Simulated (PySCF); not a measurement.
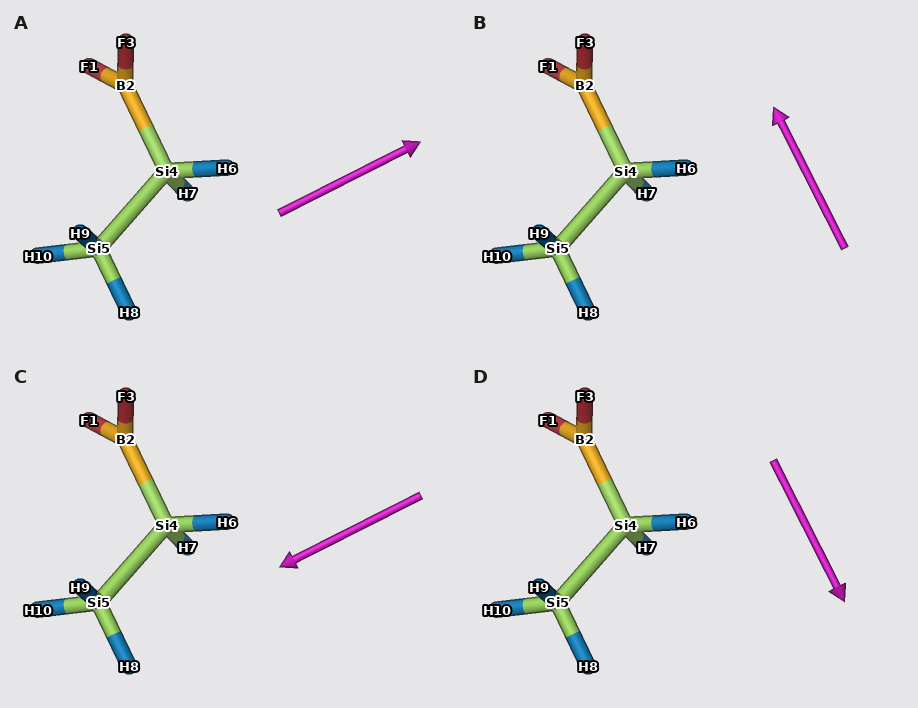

The same molecule four times, each with an arrow. The computed structure is the end point of a GFN2-xTB optimisation. No frequency run is at hand to confirm it as a minimum. Level of theory: CAM-B3LYP/def2-SVPD, gas phase (PySCF 2.14.0).

**Which arrow points along the dipole moment, from the negative to the positive end?**

D. The dipole moment is 1.35 D; it points from the side of F1, F3 to the side of H8 (the outermost atoms at the two ends).

The geometry is semi-empirical. Around B, Si such bond lengths and angles can be off by a tenth of an ångström or more and by several degrees, and values that hang on the shape move with them.

Cost: the TDDFT CAM-B3LYP/def2-SVPD run behind this (10 atoms in its input) took 16 s on one thread (processor not recorded).
